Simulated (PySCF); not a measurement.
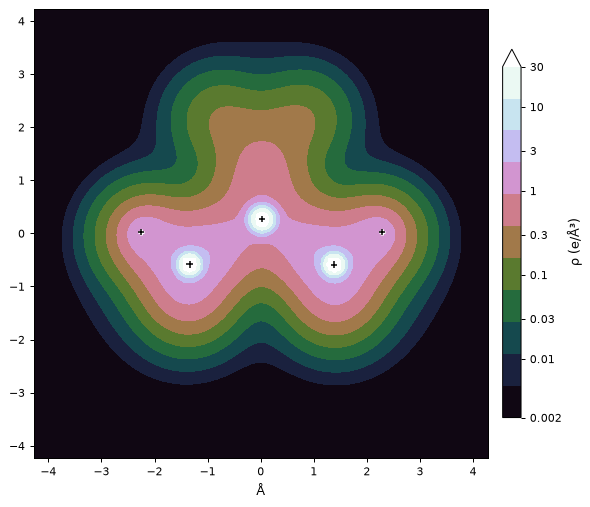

The electron density on a plane through atoms (crosses mark nuclei in the plane).

Theory: PySCF 2.14.0, wB97X-D/def2-SVPD, SCF density, gas phase.

Candidates:
A. C3H9B···H2O
B. C2H5F3OZr (SMILES CC[O][Zr]([F])([F])[F])

### Which system is this?

Candidate A: C3H9B···H2O on the plane of atoms C5, B1 and C13, which holds B, C and H. C–B (1.60 Å): ρ is about 1.3 e/Å³ halfway. C–H (1.11 Å): ρ at the midpoint is about 1.8 e/Å³.

Of two timed runs behind this (TDDFT wB97X-D/def2-SVPD; inputs of 12 to 16 atoms), the shorter took 79 s of wall time and the longer 2.3 min, on one thread of Arm Neoverse V1. The hosts were shared with other jobs.
